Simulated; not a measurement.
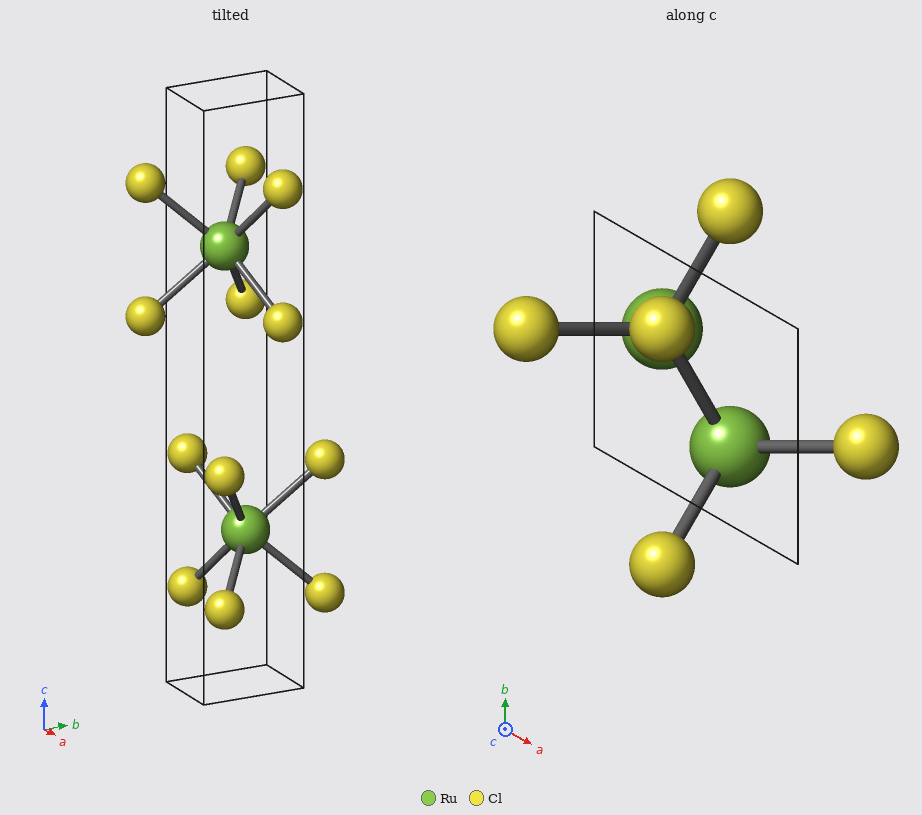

Figure: ball-and-stick view slightly off an axis and along the c axis. The conventional unit cell is outlined; an atom on or near a face, edge or corner is repeated at each equivalent position. Some neighbours outside the box are added. Cell: a = 3.47 Å, b = 3.47 Å, c = 14.69 Å, α = 90.00°, β = 90.00°, γ = 120.00°.

It goes back to a structure type filled with these elements by a generator (whether the compound takes this form wasn't checked). Earlier steps of the study, as a rule a relaxation of our own, may have changed the cell and positions, so they can lie some per cent off the listed ones. The program was used for an electronic-structure calculation on it.

Question: In words:

Answer: It has the composition RuCl2. Symmetry: P6_3/mmc (No. 194), primitive hexagonal lattice. Prototype: 2H molybdenite (MoS₂) type. It has 6 atoms to the cell (2 Ru, 4 Cl). Each Ru atom is coordinated by six Cl in a trigonal prismatic arrangement at about 2.6 Å. Cl bonds to three Ru in a trigonal pyramidal arrangement at about 2.6 Å. The bonds build RuCl2 layers parallel to (001).

Setup: unnamed code, DFT PBE, scalar-relativistic, plane waves, PAW; a basis cut at 420 eV, a 12×12×4 grid in reciprocal space, Gaussian smearing of 0.02 eV, collinear spins.

Question: Which atoms carry magnetic moments in this run, and how do they order?

Answer: The state reached is ferromagnetic. Sizes: Ru 2.9 μB; net moment 8.0 μB in the run's cell of 6 atoms.

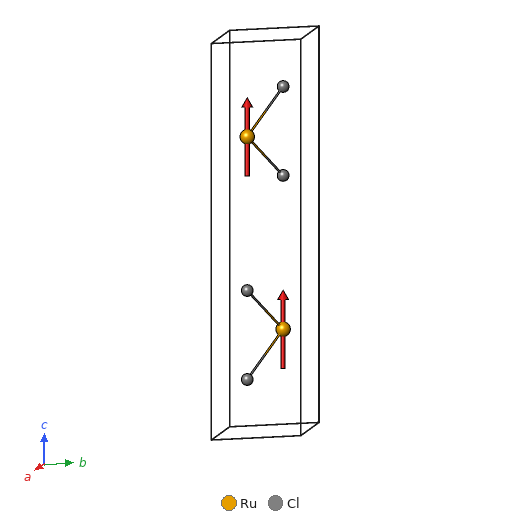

Site moments above 0.25 μB as arrows, small induced ones on non-metal atoms left out (red along the largest or up, blue against, purple across). The run's cell of 6 atoms is drawn.

Question: Does it come out as a metal, or with a gap?

Answer: A semiconductor at this level, with a gap of 0.40 eV, indirect.

Question: What does a Bader analysis give?

Answer: Ru +0.96 e; Cl -0.48 e.

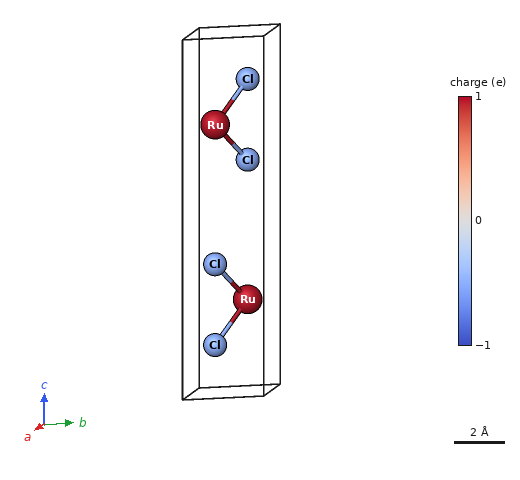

The atoms coloured by those charges. The run's cell of 6 atoms is drawn.

Question: Are forces and stress small enough to call this relaxed?

Answer: Yes. All forces vanish to within 0.01 eV/Å. The pressure is 0.0 GPa, close to zero.

Timing: the run behind this (6 atoms in its input, 3 SCF iterations) took 7.3 min on one thread of Intel Xeon at 2.5 GHz (Skylake/Cascade Lake), with a peak memory of 1.1 GiB. Launch command: `dft run input.yaml --threads 1 --pin off --max-ram 2560MiB --backend cpu --events-out ev --progress --plain --runs-dir out`. The host was shared, so the time is rough. The program was a development build.
